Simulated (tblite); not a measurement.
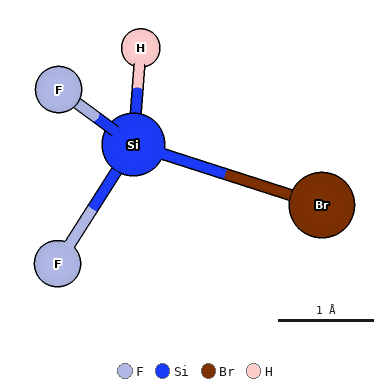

*The structure (ball-and-stick view, seen at a tilt).*

**Run report: SiHBrF2 (charge +1), energy and gradient calculation**

The run: energy and gradient calculation of SiHBrF2, charge +1, multiplicity 2. Method and program: GFN1-xTB, U-SCC (tblite 0.8.0).

The geometry is that of the parent species in another charge or spin state. The geometry comes from this level: PBE0-D4/def2-TZVP.

## Input file (script.py)
```python
# GFN1-xTB energy and gradient with ASE
import json
import numpy as np
from ase import Atoms
from ase.units import Bohr
from tblite.ase import TBLite
from ase.units import Debye

mol = Atoms(["F", "Si", "F", "Br", "H"], positions=Bohr * np.array([
    [-0.424999, -0.748898, 2.894871],
    [0.234704, 0.004724, 0.086549],
    [0.397220, 2.979531, -0.032503],
    [-2.790748, -1.282935, -2.403543],
    [2.678120, -1.091695, -0.623610],
]))
start = mol.get_positions()

mol.calc = TBLite(
    method="GFN1-xTB",
    charge=1,
    multiplicity=2,
    accuracy=0.1,
    spin_polarization=1.0,
    verbosity=0,
)
print(f"Potential energy: {mol.get_potential_energy():.6f} eV")
print(f"Dipole: {np.linalg.norm(mol.get_dipole_moment()) / Debye:.4f} D")
print("Charges:", np.round(mol.get_charges(), 4))
print("Forces (eV/angstrom):")
for a, F in zip(mol, mol.get_forces()):
    print(f"{a.symbol:<2} {F[0]:11.6f} {F[1]:11.6f} {F[2]:11.6f}")
json.dump(dict(energy=mol.get_potential_energy(), forces=mol.get_forces().tolist(), dipole=mol.get_dipole_moment().tolist(), charges=mol.get_charges().tolist(),
               symbols=mol.get_chemical_symbols(), start=start.tolist(), final=mol.positions.tolist()), open("results.json", "w"))
```

Launched with:
```bash
python script.py
```

## Output
```
Potential energy: -440.334380 eV
Dipole: 4.0398 D
Charges: [-0.1157  0.7407 -0.1157  0.2024  0.2884]
Forces (eV/angstrom):
F     0.501829   -0.038722   -0.609461
Si    0.023043    1.491710    1.905626
F     0.356072   -0.700399   -0.090209
Br   -0.934354   -0.686211   -1.136406
H     0.053409   -0.066379   -0.069550
```

## Summary

```json
{"quantity": "outcome", "value": "converged"}
{"quantity": "total energy", "value": "−16.181990 hartree"}
{"quantity": "largest force", "value": "2.420 eV/Å"}
{"quantity": "hardware", "value": "1 thread of Intel Xeon @ 2.70GHz, 189 GiB of memory available, shared host"}
{"quantity": "peak memory", "value": "0.067 GiB"}
```

Time and hardware: the tblite run behind this (5 atoms in its input) needed 0.33 s of wall time on one thread of Intel Xeon at 2.7 GHz. The machine was shared, so the time is rough.
